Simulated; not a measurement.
Single-point calculation of W

W (Im-3m, 3 atoms in the cell), computed with DFT, PBEsol, all-electron LAPW, scalar-relativistic, no spin polarisation.

It belongs to a series of runs on one base structure; here: bulk in the slab's orientation, LAPW. Figures and captions count atoms from 1; the log counts them from 0 in places.

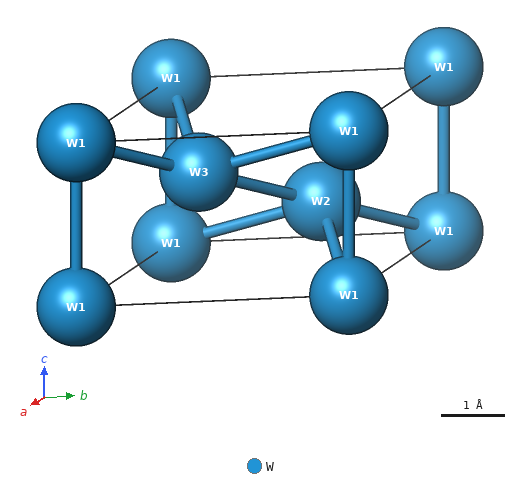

Fig. 1: The structure as given in the input (ball-and-stick view of the cell of the calculation, seen slightly off an axis; atoms are numbered from 1 in the order of the input). An atom can appear more than once, as a periodic image. Near neighbours in the periodic cell (some may lie outside the picture): W has 8 W at 2.73 Å.

### The input
```yaml
crystal:
  lattice:
    - [0.0, 3.1539035038, -3.1539035038]
    - [-3.1539035038, 0.0, 3.1539035038]
    - [1.5769517519, 1.5769517519, 1.5769517519]
  atoms:
    - { symbol: W, position: [0.0, 0.0, 0.0] }
    - { symbol: W, position: [0.333333333, 0.666666667, 0.333333333] }
    - { symbol: W, position: [0.666666667, 0.333333333, 0.666666667] }
kpoints:
  mp_grid: { grid: [11, 11, 15] }
scf:
  occupations: { method: fermi_dirac, width: 0.1 }
hamiltonian:
  xc: pbesol
  pseudopotentials: { kind: all_electron, lapw: { basis_error: 0.001 } }
output:
  forces: true
  stress: true
  eigenvalues: true
```

Launch command:
```bash
dft run input.yaml --threads 2 --pin off --max-ram 4096MiB --backend cpu --events-out ev --progress --plain --runs-dir out
```

### What the program printed
```
LAPW: plane waves up to 8.705 Å⁻¹, error target 1.0e-3 eV per atom; small_component_spin mean_spin; W in spheres of 1.366 Å, 44 of its electrons in bands, Dirac shells [] (how accurate: hamiltonian.pseudopotentials.lapw.basis_error, Limitations)
Engine: dft, aarch64-unknown-linux-gnu
Pseudopotentials: kind: all_electron
Pseudopotential: W, LAPW, valence charge 44, lapw/all_electron/scalar/gaussian/W, Koelling and Harmon's equation, gaussian nucleus
Functional definition: PBEsol
  exchange = pbesol_x
  correlation = pbesol_c
Crystal: 3 atoms, lattice volume = 47.058 Å³
Basis set: ecut = 288.70258072187215 eV, 511 PW (Γ), exchange–correlation at level 2
Bands: 80, of which v1, the nominal top of the filled ones, is band 66 counted from 1 (65 counted from 0)
Symmetry: 36 space group operations
Space group: Im-3m (ITA 229), of the structure as read, at distance tolerance 3.6e-5 Å
k-points: 198 of 1815
Non-local potential: W, projectors of the file, none
Initial density: superposition of atomic densities (chi_scale 0.1, normalization cell)
Initial wavefunctions: plane waves of lowest kinetic energy (no species holds an atomic orbital)
Functional: x = pbesol(κ = 0.804, μ = 0.12345679012345678), c = pbesol(β = 0.046)
iter 1 solved again at ethr=2.36e-4 eV; its pass at ethr=1.00e-1 eV (dr2=3.11e-1 eV) is discarded
SCF iter   1: F=—  HF=-1317222.630588 eV  |F-HF|=—  |Δ(HF+E_count)|=         —  Δρ=3.60e-2  dr2=3.12e-1  ethr=2.36e-4  ⟨swp⟩=2.9  Hψ=95185  notcnv=0
preconditioner: auto → Kerker (q_TF=auto, 3.240 Å⁻¹)  [metal: Δε(μ)=0.012 eV  Ē_g=30.864 eV  σ=0.100 eV  W_gap=0.03  n_scr=26 (ndim 8)  ℏωp=47.8 eV  f_vac=0.000  D(μ)=1.25/eV (n_scr^D=6)]
SCF iter   2: F=—  HF=-1317222.037627 eV  |F-HF|=—  |Δ(HF+E_count)|=   5.93e-1  Δρ=1.80e-2  dr2=8.89e-2  ethr=2.36e-4  ⟨swp⟩=2.0  Hψ=48067  notcnv=0
SCF iter   3: F=—  HF=-1317221.990838 eV  |F-HF|=—  |Δ(HF+E_count)|=   4.68e-2  Δρ=1.09e-2  dr2=3.91e-2  ethr=6.73e-5  ⟨swp⟩=2.0  Hψ=46502  notcnv=0
SCF iter   4: F=—  HF=-1317221.976351 eV  |F-HF|=—  |Δ(HF+E_count)|=         —  Δρ=6.04e-3  dr2=1.46e-2  ethr=2.96e-5  ⟨swp⟩=2.0  Hψ=46503  notcnv=0
the basis was enlarged: its passes take 990.2 KiB over the memory plan, 2 of 2 planned eigensolver slots
SCF iter   5: F=—  HF=-1317221.977995 eV  |F-HF|=—  |Δ(HF+E_count)|=   1.64e-3  Δρ=1.85e-3  dr2=1.76e-3  ethr=1.10e-5  ⟨swp⟩=2.0  Hψ=46016  notcnv=0
iter 6 solved again at ethr=4.47e-8 eV; its pass at ethr=1.34e-6 eV (dr2=5.91e-5 eV) is discarded
SCF iter   6: F=—  HF=-1317221.978125 eV  |F-HF|=—  |Δ(HF+E_count)|=   1.30e-4  Δρ=4.49e-4  dr2=5.90e-5  ethr=4.47e-8  ⟨swp⟩=2.0  Hψ=78752  notcnv=0
SCF iter   7: F=—  HF=-1317221.978124 eV  |F-HF|=—  |Δ(HF+E_count)|=   1.42e-6  Δρ=8.35e-5  dr2=1.81e-6  ethr=4.47e-8  ⟨swp⟩=2.0  Hψ=46504  notcnv=0
SCF iter   8: F=-1317221.978124 eV  HF=-1317221.978124 eV  |F-HF|=1.16e-8  |Δ(HF+E_count)|=   9.78e-9  Δρ=1.08e-5  dr2=2.44e-8  ethr=1.37e-9  ⟨swp⟩=2.0  Hψ=46504  notcnv=0
SCF 1 converged in 8 iterations: F = -1317221.978124 eV  dr2 = 2.44e-8
the search or the solves at the SCF's close seem to have found levels that the self-consistency loop had missed (the run counts 1). By its estimate they hold under 1e-12 electrons; where the run keeps them, the occupations were computed again with them
SCF converged after 8 iterations
Free energy (F): -1317221.978124 eV
Harris-Foulkes:  -1317221.978124 eV  (|F-HF|=1.16e-8)
Internal energy: -1317221.931494 eV  (E = F + TS)
E sigma→0 (E₀):  -1317221.954809 eV
Entropy (-TS):   -0.046630 eV (-15.543 meV/atom)
Fermi energy:    29.324262 eV
--- Per-component energies (eV) ---
  E_band       = -13008.913429
  E_kinetic    = 1475090.960009
  E_xc         = -26112.353755
  E_electrostatic = -2766200.537748  (all electrons and nuclei)
  E_smearing   = -0.046630  (= −TS)
  E_closure    = 0.000000  (closes the sum)
  E_atoms      = -1317185.136554  (free atoms, spherical and without spin; not in F)
  Σ components = -1317221.978124   (vs F -1317221.978124, Δ=0.00e0)
  Basis errors (estimates in eV, not in F): energy 2.6e-4 per atom: plane waves 2.2e-4 (1.1e-4 summed), levels above the bands 1.0e-60, relativity 5.2e-8, radial functions 4.3e-5, core shells 2.8e-8; eigenvalues (radial functions only) 1.8e-6; not estimated: angular momenta, meshes, grids; target (lapw.basis_error) 1.0e-3; muffin-tin radii W 1.366 Å
--- Forces (eV/Å), atoms counted from 1 ---
  atom   1  W      0.00000000     0.00000000     0.00000000
  atom   2  W      0.00000000     0.00000000     0.00000000
  atom   3  W     -0.00000000    -0.00000000    -0.00000000
  max |Σ_I F_I| component: 4.05e-25 eV/Å
--- Stress (GPa, compression-positive) ---
        0.099846       0.203992       0.203992
        0.203992       0.099846       0.203992
        0.203992       0.203992       0.099846
  P = ⅓ Tr σ = 0.0998 GPa (0.998 kbar)
--- Band table (eV; the first three rows and the last of 198) ---
  k-point 0: bands = ["-388.2278", "-388.2278", "-388.2278", "-388.2278", "-388.2278", "-388.2278", "-388.2274", "-388.2274", "-388.2274", "-203.5391", "-203.5391", "-203.5391", "-203.5391", "-203.5391", "-203.5391", "-203.4985", "-203.4985", "-203.4985", "-203.4985", "-203.4985", "-203.4985", "-203.4980", "-203.4980", "-203.4980", "-44.7495", "-44.5899", "-44.5899", "-9.2633", "-9.2633", "-9.2633", "-9.2633", "-8.4995", "-8.4995", "-8.3285", "-8.3285", "-8.3267", "1.0951", "1.0951", "1.0951", "1.0951", "1.0996", "1.1001", "1.1001", "1.1037", "1.1037", "1.1214", "1.1214", "1.1215", "1.1306", "1.1306", "1.1306", "1.1306", "1.1418", "1.1418", "1.1541", "1.1541", "1.1992", "19.6223", "24.9058", "24.9058", "26.6173", "26.6173", "26.6173", "26.6173", "28.0603", "28.0603", "28.0628", "31.5733", "31.5733", "32.1663", "32.1663", "32.1663", "32.1663", "37.5444", "37.5444", "40.7502", "40.7502", "40.7502", "40.7502", "43.8499"]
  k-point 1: bands = ["-388.2278", "-388.2278", "-388.2278", "-388.2278", "-388.2278", "-388.2278", "-388.2274", "-388.2274", "-388.2274", "-203.5391", "-203.5391", "-203.5391", "-203.5391", "-203.5391", "-203.5391", "-203.4985", "-203.4985", "-203.4985", "-203.4985", "-203.4985", "-203.4985", "-203.4980", "-203.4980", "-203.4980", "-44.7455", "-44.5957", "-44.5802", "-9.2921", "-9.2921", "-9.2170", "-9.2170", "-8.5612", "-8.5157", "-8.3729", "-8.3331", "-8.3331", "1.0943", "1.0943", "1.0965", "1.0965", "1.1000", "1.1011", "1.1011", "1.1023", "1.1048", "1.1204", "1.1211", "1.1211", "1.1296", "1.1296", "1.1324", "1.1324", "1.1393", "1.1440", "1.1501", "1.1549", "1.1978", "19.7685", "24.9577", "25.2648", "26.2640", "26.2640", "26.7498", "26.7498", "27.9933", "27.9933", "28.2296", "31.5025", "31.5025", "32.1086", "32.1086", "32.3365", "32.3365", "37.0789", "37.9541", "40.7426", "40.7426", "40.8318", "40.8318", "43.9363"]
  k-point 2: bands = ["-388.2278", "-388.2278", "-388.2278", "-388.2278", "-388.2278", "-388.2278", "-388.2274", "-388.2274", "-388.2274", "-203.5391", "-203.5391", "-203.5391", "-203.5391", "-203.5391", "-203.5391", "-203.4985", "-203.4985", "-203.4985", "-203.4985", "-203.4985", "-203.4985", "-203.4980", "-203.4980", "-203.4980", "-44.7338", "-44.5981", "-44.5669", "-9.3051", "-9.3051", "-9.1534", "-9.1534", "-8.6908", "-8.6042", "-8.5025", "-8.3473", "-8.3473", "1.0942", "1.0942", "1.0985", "1.0985", "1.1008", "1.1011", "1.1039", "1.1039", "1.1051", "1.1174", "1.1204", "1.1204", "1.1295", "1.1295", "1.1350", "1.1350", "1.1365", "1.1433", "1.1458", "1.1535", "1.1940", "20.1910", "25.3483", "25.7292", "25.7292", "26.0545", "26.6918", "26.6918", "27.7844", "27.7844", "28.7310", "31.3620", "31.3620", "32.2283", "32.2283", "32.5141", "32.5141", "36.5743", "38.3171", "40.7808", "40.7808", "40.9354", "40.9354", "43.6742"]
  k-point 197: bands = ["-388.2278", "-388.2278", "-388.2278", "-388.2278", "-388.2278", "-388.2278", "-388.2274", "-388.2274", "-388.2274", "-203.5391", "-203.5391", "-203.5391", "-203.5391", "-203.5391", "-203.5391", "-203.4985", "-203.4985", "-203.4985", "-203.4985", "-203.4985", "-203.4985", "-203.4980", "-203.4980", "-203.4980", "-44.5903", "-44.5790", "-44.5775", "-9.5948", "-9.5455", "-9.5392", "-8.9365", "-8.9100", "-8.8550", "-8.6213", "-8.6078", "-8.5052", "1.0885", "1.0896", "1.0897", "1.0996", "1.1000", "1.1004", "1.1007", "1.1009", "1.1010", "1.1288", "1.1299", "1.1302", "1.1354", "1.1374", "1.1375", "1.1432", "1.1437", "1.1443", "1.1475", "1.1477", "1.1547", "23.7120", "24.1232", "24.1629", "26.5933", "26.7665", "26.8239", "27.1330", "27.2999", "27.7249", "29.5522", "29.6837", "30.0633", "34.5721", "34.6380", "34.9988", "35.3503", "35.4520", "36.3276", "39.8720", "40.2818", "40.3915", "43.6053", "44.2098"]
```

### Key numbers

- outcome: converged
- space group (tolerance 0.01 Å): Im-3m (229)
- electrons in bands (core shells apart): 132
- free energy: −1317221.9781 eV
- Fermi energy: 29.324 eV
- pressure: 0.10 GPa
- largest force (length of the vector): under 0.001 eV/Å
- hardware: 2 threads of Arm Neoverse V2, 128 GiB of memory available, shared host
- wall time: 2.1 min (CPU time 4.2 min)
- peak memory: 1.6 GiB

### Notes

Spin–orbit coupling is left out, which matters for W.
